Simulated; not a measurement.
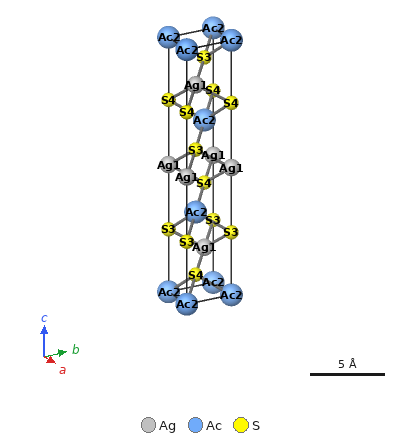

**Figure 1.** The structure as given in the input (ball-and-stick view of the cell 3 times as large as that of the calculation, set on its symmetry axes, seen slightly off an axis; atoms are numbered from 1 in the order of the input). Near neighbours in the crystal (not all of them lie inside the picture): Ag has 6 S at 2.91 Å; Ac has 6 S at 2.98 Å; S has 3 Ac at 2.98 Å and 3 Ag at 2.91 Å.

Single-point calculation, with input and output: AcAgS₂

AcAgS₂ (R-3m, 4 atoms in the cell), set up with DFT, scan0x, plane waves, PAW.

The structure was built on a prototype by a generator; it need not be a known phase.

Input file:
```yaml
crystal:
  lattice:
    - [2.2051459545, 1.273141610289, 5.901289048098]
    - [-2.2051459545, 1.273141610289, 5.901289048098]
    - [0.0, -2.54628322101, 5.901289048005]
  atoms:
    - { symbol: Ag, position: [0.5, 0.5, 0.5] }
    - { symbol: Ac, position: [0.0, 0.0, 0.0] }
    - { symbol: S, position: [0.2457065529, 0.2457065529, 0.2457065529] }
    - { symbol: S, position: [0.7542934471, 0.7542934471, 0.7542934471] }
basis:
  ecutwfc: 600
  ecutrho_ratio: 5
kpoints:
  mp_grid: { grid: [6, 6, 6] }
hamiltonian:
  xc: scan0x
scf:
  occupations: { method: gaussian, width: 0.05 }
  max_iter: 60
output:
  forces: true
  stress: true
```

Run on 2 threads of Intel Xeon @ 2.90GHz (Ice Lake), 12 GiB of memory available, shared host.

Launched with:
```bash
dft run input.yaml --threads 2 --pin off --max-ram 3072MiB --backend cpu --events-out ev --progress --plain --runs-dir out
```

What the program printed:
```
Error: YAML parse error: error: line 17 column 7: hamiltonian.xc: unknown variant `scan0x`, expected one of `lda`, `lda-pw`, `pw92`, `pbe`, `pbesol`, `rpbe`, `revpbe`, `blyp`, `pbe0`, `revpbe0`, `b3lyp`, `b3lyp5`, `hse06`, `wpbeh`, `hiss`, `lc_wpbe`, `cam_b3lyp`, `hf`, `r2scan`, `r2scanh`, `r2scan0`, `r2scan50`
  --> <input>:17:7
   |
15 |   mp_grid: { grid: [6, 6, 6] }
16 | hamiltonian:
17 |   xc: scan0x
   |       ^ hamiltonian.xc: unknown variant `scan0x`, expected one of `lda`, `lda-pw`, `pw92`, `pbe`, `pbesol`, `rpbe`, `revpbe`, `blyp`, `pbe0`, `revpbe0`, `b3lyp`, `b3lyp5`, `hse06`, `wpbeh`, `hiss`, `lc_wpbe`, `cam_b3lyp`, `hf`, `r2scan`, `r2scanh`, `r2scan0`, `r2scan50`
18 | scf:
19 |   occupations: { method: gaussian, width: 0.05 }
   |
```

Outcome:

```tsv
quantity	value
outcome	refused by the program
space group (tolerance 0.01 Å)	R-3m (166)
```

What went wrong:

The input was spoiled on purpose: an unknown functional (`hamiltonian.xc`). The program refused the input: “YAML parse error: error: line 17 column 7: hamiltonian.xc: unknown variant `scan0x`, expected one of `lda`, `lda-pw`, `pw92`, `pbe`, `pbesol`, `rpbe`, `revpbe`, `blyp`, `pbe0`, `revpbe0`, `b3lyp`, `b3lyp5`, `hse06`, `wpbeh`, `hiss`, `lc_wpbe`, `cam_b3lyp`, `hf`, `r2scan`, `r2scanh`, `r2scan0`, `r2scan50` …”
